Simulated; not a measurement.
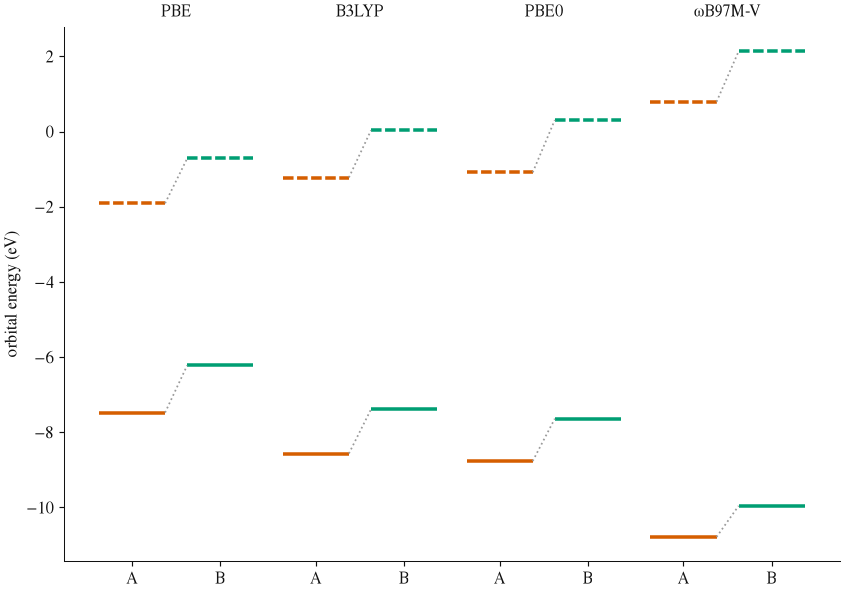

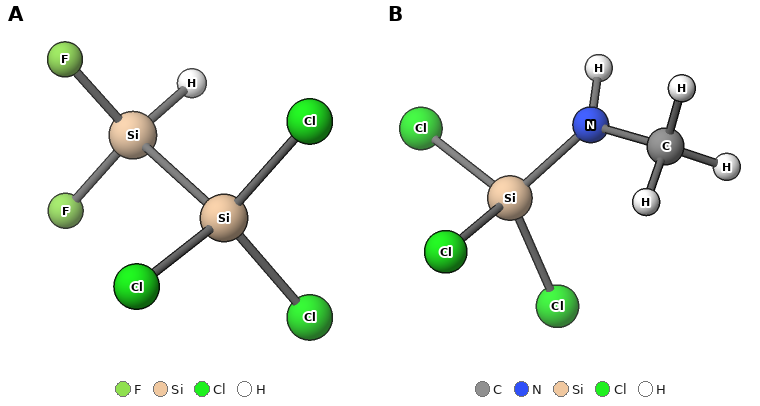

One change: A, Si₂HCl₃F₂ (SMILES F[SiH](F)[Si](Cl)(Cl)Cl), becomes B, CH₄Cl₃NSi (SMILES CN[Si](Cl)(Cl)Cl). SiHF₂ (bound through Si) on Si is replaced by CH₄N (bound through N). HOMO (solid) and LUMO (dashed) computed in def2-TZVPP at PBE0-D4/def2-TZVP geometries, both minima by their frequencies, gas phase. Empty levels above zero depend strongly on the basis.

### What does the change do to HOMO and LUMO?

PBE: the HOMO rises by 1.25 eV, the LUMO rises by 1.19 eV, and the separation goes from 5.57 to 5.51 eV. B3LYP: the HOMO rises by 1.17 eV, the LUMO rises by 1.25 eV, and the separation goes from 7.34 to 7.42 eV. PBE0: the HOMO rises by 1.13 eV, the LUMO rises by 1.39 eV, and the separation goes from 7.68 to 7.95 eV. ωB97M-V: the HOMO rises by 0.83 eV, the LUMO rises by 1.34 eV, and the separation goes from 11.58 to 12.09 eV.

### Do the functionals agree on the effect?

They agree on the direction for both levels; the HOMO shift lies between 0.83 and 1.25 eV and the LUMO shift between 1.19 and 1.39 eV, while the separations themselves differ by up to 6.6 eV between functionals.
